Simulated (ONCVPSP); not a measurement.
**An ONCV potential for iodine, from input to tests**

Do these settings give a usable potential? It is generated, then checked for transferability, scattering, ghosts and hardness.

The numbers are computed with ONCVPSP 4.0.1 (PBE, scalar-relativistic, spin-unpolarised reference atom).

## 1. Starting point

Typed settings, in words:

- element: iodine (I, Z = 53)
- type: optimised norm-conserving Vanderbilt (ONCV)
- frozen core: [Ar] 3d10 4s2
- valence charge: 23
- reference configuration: 4p6 4d10 5s1.5 5p5.5
- partial waves: 5s: rc 1.60 bohr, ncon 4, nbas 7, qcut 3.9 1/bohr, 2 projectors, debl 2.2 Ha; 4p+5p: rc 1.40 bohr, ncon 4, nbas 8, qcut 8.2 1/bohr, 2 projectors; 4d: rc 0.95 bohr, ncon 4, nbas 9, qcut 11 1/bohr, 2 projectors, debl 2.1 Ha
- local potential: polynomial inside 0.80 bohr (lpopt 5, dvloc0 -1 Ha)
- core correction: Teter function, fcfact 2.25, rcfact 1.25

An earlier all-electron run gives the scale for the radii.

All-electron outer shells of the reference configuration (PBE, scalar-relativistic, ld1.x):

```csv
shell,level (eV),outermost node (bohr),outermost maximum (bohr)
3d,-606.67,–,0.23
4s,-181.29,0.37,0.68
4p,-128.26,0.37,0.72
4d,-50.94,0.35,0.78
5s,-17.77,0.88,1.70
5p,-7.36,0.96,2.02
```

## 2. Generation

Contents of I.dat:

```
# ATOM AND REFERENCE CONFIGURATION
# atsym  z   nc   nv     iexc    psfile
  I 53.00    7    4        4      upf
#
#   n    l    f
    1    0    2.00
    2    0    2.00
    2    1    6.00
    3    0    2.00
    3    1    6.00
    3    2   10.00
    4    0    2.00
    4    1    6.00
    4    2   10.00
    5    0    1.50
    5    1    5.50
#
# PSEUDOPOTENTIAL AND OPTIMIZATION
# lmax
    2
#
#   l,   rc,      ep,       ncon, nbas, qcut
    0    1.60    0.00    4    7    3.90
    1    1.40    0.00    4    8    8.20
    2    0.95    0.00    4    9   11.00
#
# LOCAL POTENTIAL
# lloc, lpopt,  rc(5),   dvloc0
    4    5    0.80   -1.00
#
# VANDERBILT-KLEINMAN-BYLANDER PROJECTORs
# l, nproj, debl
    0    2    2.20
    1    2    0.40
    2    2    2.10
#
# MODEL CORE CHARGE
# icmod, fcfact, rcfact
    3    2.25    1.25
#
# LOG DERIVATIVE ANALYSIS
# epsh1, epsh2, depsh
   -6.00    5.00    0.04
#
# OUTPUT GRID
# rlmax, drl
    6.00    0.01
#
# TEST CONFIGURATIONS
# ncnf
    4
# nvcnf
#   n    l    f
    4
    4    1    6.00
    4    2   10.00
    5    0    2.00
    5    1    5.00
#
    4
    4    1    6.00
    4    2   10.00
    5    0    2.00
    5    1    4.00
#
    4
    4    1    6.00
    4    2   10.00
    5    0    2.00
    5    1    3.00
#
    4
    4    1    5.00
    4    2   10.00
    5    0    2.00
    5    1    5.00
#
```

Command:

```bash
$ oncvpsp.x < I.dat > I.out
```

Output in I.out (without the consistency checks and plot data):

```text
ONCVPSP  (Optimized Norm-Conservinng Vanderbilt PSeudopotential)
scalar-relativistic version 4.0.1

#   n    l    f        energy (Ha)
    1    0    2.00    -1.2122051E+03
    2    0    2.00    -1.8731021E+02
    2    1    6.00    -1.6811531E+02
    3    0    2.00    -3.7825841E+01
    3    1    6.00    -3.1606442E+01
    3    2   10.00    -2.2294779E+01
    4    0    2.00    -6.6622173E+00
    4    1    6.00    -4.7133436E+00
    4    2   10.00    -1.8719694E+00
    5    0    1.50    -6.5310155E-01
    5    1    5.50    -2.7032775E-01

Reference configufation results
  iterations    25
  all-electron total energy (Ha)   -7.11620636D+03

Begin loop to  construct optimized pseudo wave functions
and semi-local pseudopoentials for all angular momenta

   Wellstate for l =  0  n =  7
     eigenvalue =   1.5469
     asymptotic potential =   2.0469
     half-point radius =  4.3223

Calculating optimized projector #   1

 for l=   0

    Fraction of norm inside rc  0.307472
    Optimizing pswf for qcut=   3.90 a_B^-1,  ecut=   7.60 Ha
    Residual kinetic energy error=  2.24D-03 Ha

    Energy error per electron        Cutoff
         Ha          eV             Ha
         0.01000     0.27211        6.08
         0.00100     0.02721       10.12
         0.00010     0.00272       39.93
         0.00001     0.00027       53.76

Calculating optimized projector #   2

 for l=   0

    Fraction of norm inside rc  0.082321
    Optimizing pswf for qcut=   3.90 a_B^-1,  ecut=   7.60 Ha
    Residual kinetic energy error=  1.04D-02 Ha

    Energy error per electron        Cutoff
         Ha          eV             Ha
         0.01000     0.27211        7.91
         0.00100     0.02721       54.84
         0.00010     0.00272       67.75
         0.00001     0.00027       85.45

Calculating optimized projector #   1

 for l=   1

    Fraction of norm inside rc  0.971544
    Optimizing pswf for qcut=   8.21 a_B^-1,  ecut=  33.67 Ha
    Residual kinetic energy error=  4.45D-05 Ha

    Energy error per electron        Cutoff
         Ha          eV             Ha
         0.01000     0.27211       23.16
         0.00100     0.02721       28.20
         0.00010     0.00272       32.29
         0.00001     0.00027       61.91

Calculating optimized projector #   2

 for l=   1

    Fraction of norm inside rc  0.085851
    Optimizing pswf for qcut=   8.21 a_B^-1,  ecut=  33.67 Ha
    Residual kinetic energy error=  1.07D-05 Ha

    Energy error per electron        Cutoff
         Ha          eV             Ha
         0.01000     0.27211       19.40
         0.00100     0.02721       25.00
         0.00010     0.00272       29.61
         0.00001     0.00027       34.97

   Wellstate for l =  2  n =  5
     eigenvalue =   0.2280
     asymptotic potential =   0.7280
     half-point radius =  5.6473

Calculating optimized projector #   1

 for l=   2

    Fraction of norm inside rc  0.587258
    Optimizing pswf for qcut=  11.01 a_B^-1,  ecut=  60.56 Ha
    Residual kinetic energy error=  2.53D-04 Ha

    Energy error per electron        Cutoff
         Ha          eV             Ha
         0.01000     0.27211       44.61
         0.00100     0.02721       54.79
         0.00010     0.00272       80.11
         0.00001     0.00027      302.29

Calculating optimized projector #   2

 for l=   2

    Fraction of norm inside rc  0.026986
    Optimizing pswf for qcut=  11.01 a_B^-1,  ecut=  60.56 Ha
    Residual kinetic energy error=  3.15D-05 Ha

    Energy error per electron        Cutoff
         Ha          eV             Ha
         0.01000     0.27211       31.74
         0.00100     0.02721       44.81
         0.00010     0.00272       55.60
         0.00001     0.00027       65.56

Construct Vanderbilt / Kleinmman-Bylander projectors

B matrix Hermiticity error, ll=   0
   1   2   -1.7235E-04

  Orthonormal projector coefficients  2.2331E+01  3.7026E+00

B matrix Hermiticity error, ll=   1
   1   2    8.1501E-04

  Orthonormal projector coefficients  1.6259E+01  2.1963E+00

B matrix Hermiticity error, ll=   2
   1   2    2.5666E-04

  Orthonormal projector coefficients  8.0392E+00  1.7384E+00

Model core correction analysis
  based on d2Exc/dn_idn_j

d2excae - all-electron derivatives

   -3.270013D-02   -2.763938D-02   -3.736244D-03   -2.023242D-03
   -2.763946D-02   -2.613777D-02   -6.449510D-03   -3.248987D-03
   -3.736141D-03   -6.449291D-03   -2.435274D-02   -1.962899D-02
   -2.023230D-03   -3.248926D-03   -1.962896D-02   -2.012409D-02

d2excps - pseudofunction derivatives with no core correction

   -3.968878D-02   -3.248057D-02   -3.438167D-03   -2.673077D-03
   -3.248074D-02   -3.026254D-02   -6.972311D-03   -3.571068D-03
   -3.438059D-03   -6.972101D-03   -2.455130D-02   -1.950482D-02
   -2.673106D-03   -3.571013D-03   -1.950483D-02   -2.020892D-02

rms 2nd derivative error    2.676098E-03

rmatch, rhocmatch    0.5077   54.2863

Teter function model core charge with specified parameters

d2excps - pseudofunction derivatives with core correction

   -3.608572D-02   -3.093345D-02   -3.432412D-03   -2.285119D-03
   -3.093352D-02   -2.943437D-02   -6.972817D-03   -3.410233D-03
   -3.432304D-03   -6.972608D-03   -2.455185D-02   -1.950318D-02
   -2.285116D-03   -3.410176D-03   -1.950318D-02   -2.016794D-02

rms 2nd derivative error    1.677542E-03

Pseudoatom total energy -240.079691

Diagnostic tests using Vanderbilt-Kleinman-Bylander pseudopotentials
  1 or more projectors used as specified by nproj input data

   l    rcore       rmatch      e in        delta e   norm test  slope test

   0   1.6011401   1.6497541  -0.6531016  -0.0000029   1.0000547   0.9999883
   0   1.6011401   1.6497541   1.5468984   0.0000095   1.0003819   1.0003819

   1   1.4036982   1.4463175  -4.7133436   0.0000084   1.0002870   1.0002729
   1   1.4036982   1.4463175  -0.2703278   0.0000144   1.0000654   1.0000488

   2   0.9514917   0.9803810  -1.8719694   0.0000057   1.0002498   1.0003178
   2   0.9514917   0.9803810   0.2280306   0.0000659   1.0005383   1.0005383

 Testing for bound ghosts
   n   l    E NL Schr. Eq   E Basis Diag.   E Cutoff

       0                      -11.924943     72.62  WARNING - GHOST(-)
   1   0       -0.653104       -0.648679     72.62

   2   1       -4.713335       -4.713334    155.00
   3   1       -0.270313       -0.214761    155.00

   3   2       -1.871964       -1.868497    489.23

 Testing for highly-localized positive-energy ghosts
       l    <radius>/rc     E Basis Diag.   E Cutoff

       0        0.509859        3.287012     72.62  WARNING - GHOST(+)

Test configuration 0

   n   l     f        eae           eps        diff
   1   0  2.0000-1212.20506678
   2   0  2.0000 -187.31020884
   2   1  6.0000 -168.11531312
   3   0  2.0000  -37.82584118
   3   1  6.0000  -31.60644177
   3   2 10.0000  -22.29477923
   4   0  2.0000   -6.66221725
   4   1  6.0000   -4.71334362   -4.71333522    8.40D-06
   4   2 10.0000   -1.87196940   -1.87196367    5.72D-06
   5   0  1.5000   -0.65310155   -0.65310442   -2.87D-06
   5   1  5.5000   -0.27032775   -0.27031336    1.44D-05

    Total energies and differences
      AE_ref= -7.11620636D+03  AE_tst= -7.11620636D+03  dif=  0.00D+00
      PS_ref= -2.40079691D+02  PS_tst= -2.40079691D+02  dif=  2.84D-13
      PSP excitation error= -2.84D-13

Test configuration 1

   n   l     f        eae           eps        diff
   1   0  2.0000-1212.17912322
   2   0  2.0000 -187.28460533
   2   1  6.0000 -168.08982013
   3   0  2.0000  -37.79988861
   3   1  6.0000  -31.58050856
   3   2 10.0000  -22.26885795
   4   0  2.0000   -6.63673599
   4   1  6.0000   -4.68808496   -4.69228143   -4.20D-03
   4   2 10.0000   -1.84770970   -1.85039748   -2.69D-03
   5   0  2.0000   -0.63971309   -0.63939758    3.16D-04
   5   1  5.0000   -0.26040395   -0.26045264   -4.87D-05

    Total energies and differences
      AE_ref= -7.11620636D+03  AE_tst= -7.11639687D+03  dif= -1.91D-01
      PS_ref= -2.40079691D+02  PS_tst= -2.40270129D+02  dif= -1.90D-01
      PSP excitation error= -7.37D-05

Test configuration 2

   n   l     f        eae           eps        diff
   1   0  2.0000-1212.53510118
   2   0  2.0000 -187.63889398
   2   1  6.0000 -168.44431142
   3   0  2.0000  -38.15327342
   3   1  6.0000  -31.93391085
   3   2 10.0000  -22.62227744
   4   0  2.0000   -6.98832530
   4   1  6.0000   -5.03946913   -5.04472266   -5.25D-03
   4   2 10.0000   -2.19812760   -2.20143493   -3.31D-03
   5   0  2.0000   -0.96468162   -0.96424684    4.35D-04
   5   1  4.0000   -0.56407253   -0.56420849   -1.36D-04

    Total energies and differences
      AE_ref= -7.11620636D+03  AE_tst= -7.11598780D+03  dif=  2.19D-01
      PS_ref= -2.40079691D+02  PS_tst= -2.39860859D+02  dif=  2.19D-01
      PSP excitation error= -2.76D-04

Test configuration 3

   n   l     f        eae           eps        diff
   1   0  2.0000-1212.94163381
   2   0  2.0000 -188.04228087
   2   1  6.0000 -168.84806038
   3   0  2.0000  -38.55495309
   3   1  6.0000  -32.33562081
   3   2 10.0000  -23.02402976
   4   0  2.0000   -7.38650069
   4   1  6.0000   -5.43720523   -5.44390873   -6.70D-03
   4   2 10.0000   -2.59398567   -2.59811697   -4.13D-03
   5   0  2.0000   -1.32312434   -1.32247587    6.48D-04
   5   1  3.0000   -0.89966770   -0.89994816   -2.80D-04

    Total energies and differences
      AE_ref= -7.11620636D+03  AE_tst= -7.11525846D+03  dif=  9.48D-01
      PS_ref= -2.40079691D+02  PS_tst= -2.39131109D+02  dif=  9.49D-01
      PSP excitation error= -6.80D-04

Test configuration 4

   n   l     f        eae           eps        diff
   1   0  2.0000-1213.03623028
   2   0  2.0000 -188.09032461
   2   1  6.0000 -168.90088679
   3   0  2.0000  -38.57989037
   3   1  6.0000  -32.36097404
   3   2 10.0000  -23.04998501
   4   0  2.0000   -7.32099283
   4   1  5.0000   -5.35576184   -5.37130746   -1.55D-02
   4   2 10.0000   -2.47756806   -2.48498724   -7.42D-03
   5   0  2.0000   -1.04758899   -1.03872810    8.86D-03
   5   1  5.0000   -0.61829643   -0.61954819   -1.25D-03

    Total energies and differences
      AE_ref= -7.11620636D+03  AE_tst= -7.11138430D+03  dif=  4.82D+00
      PS_ref= -2.40079691D+02  PS_tst= -2.35244427D+02  dif=  4.84D+00
      PSP excitation error= -1.32D-02
```

Run time: 7.5 s. Hardware: 1 thread, shared host.

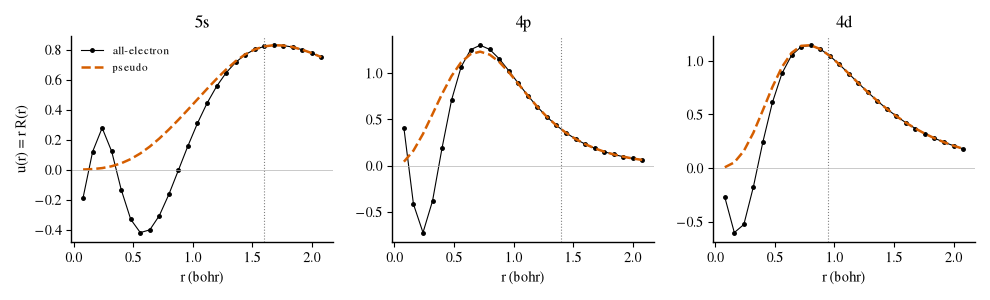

Bound waves of the atom and their pseudo partners (5s, 4p, 4d), with the matching radii dotted. The curves join 26 sampled radii, too few to resolve the innermost nodes.

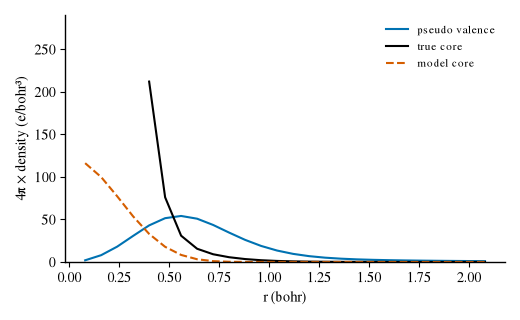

Valence density, true core and model core. The true core is left out near the nucleus, where the program caps it.

## 3. Transferability, from the output's test configurations

Energies count from the reference configuration 4p6 4d10 5s1.5 5p5.5; the error is all-electron less pseudo.

| valence configuration | charge | ΔE all-electron (eV) | error AE − PS (meV) |
| --- | --- | --- | --- |
| 4p6 4d10 5s2 5p5 | 0 | -5.184 | -2.0 |
| 4p6 4d10 5s2 5p4 | +1 | 5.947 | -7.5 |
| 4p6 4d10 5s2 5p3 | +2 | 25.794 | -19 |
| 4p5 4d10 5s2 5p5 | +1 | 131.215 | -359 |

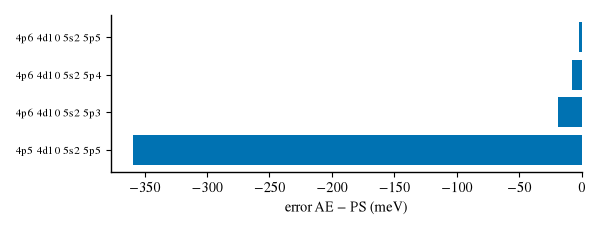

Error of the potential in each test configuration.

## 4. Scattering by logarithmic derivatives

Taken from the files of the generation run. The phase is arctan(r·R′/R) of the radial function R, unwrapped, with energies in Ha. A pole is an energy at which the radial function vanishes at the test radius. The pseudo phase is shifted by a multiple of π to meet the all-electron one at the reference energy. Levels narrower than the energy grid can be missing from the poles. The last column is the largest difference on the grid between −0.5 and +0.5 Ha.

```tsv
channel	radius (bohr)	reference (Ha)	poles AE	poles PS	window around the reference with phases within 0.05 rad (Ha)	largest difference near zero (rad)
s	1.62	-0.65	3.36	3.03, 3.92	below 3.2	0.000
p	1.42	-0.27	-4.33	-4.33	the whole range	0.000
d	0.96	-1.87	3.22	3.22	the whole range	0.000
```

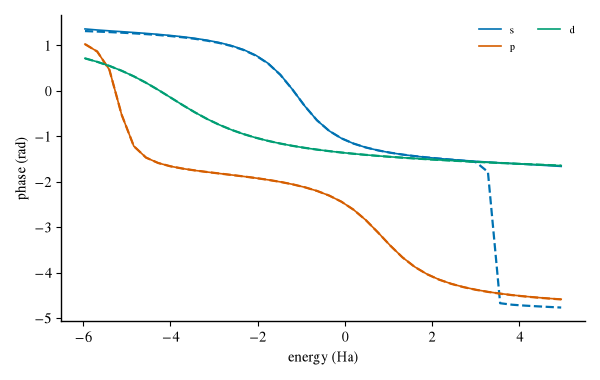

Phases by channel: all-electron solid, pseudo dashed.

## 5. Plane-wave cutoff and ghosts

Read off the output, the cutoffs (Ha) at which the residual kinetic energy of the hardest occupied pseudo-wave falls to 1 and 0.1 mHa per electron: 55 Ha and 80 Ha.

The program's own ghost test: GHOST(-) flagged for s at -324.5 eV; GHOST(+) flagged for s at 89.4 eV.

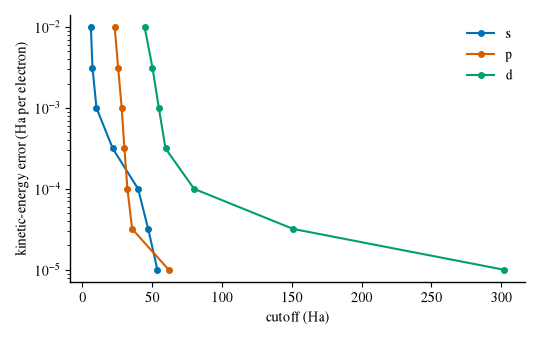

Convergence profile of the first projector's wave in each channel.

## 6. Summary of results

```
                                                quantity                           value
  cutoffs for 1 and 0.1 mHa per electron, occupied waves                 55 Ha and 80 Ha
                                            bound ghosts                 s at -324.49 eV
                                          GHOST(+) flags                      s at 89 eV
                            largest test error (AE − PS)  -359 meV, for 4p5 4d10 5s2 5p5
largest phase difference near zero energy, channels read                       0.000 rad
 rms error of d²Exc/dn², without and with the model core               2.68 and 1.68 mHa
```

A bound ghost (s) makes it unfit for use: electrons can fall into a state that the atom doesn't have. By total energies transferability is fair for so large an energy: the largest error is 359 meV on 131.2 eV, for 4p5 4d10 5s2 5p5. That test lies far up in energy; among those under 40 eV, nearer to bonding, the largest error is 19 meV. The potential is hard: the looser tolerance needs 55 Ha. At the looser tolerance the 4d wave is the slowest; 4p needs 28 Ha. Near zero energy the phases of the channels with partial waves agree within 0.001 rad. The program also flags highly localised states, GHOST(+) (s). These are tests on the free atom; a crystal test is still owed.
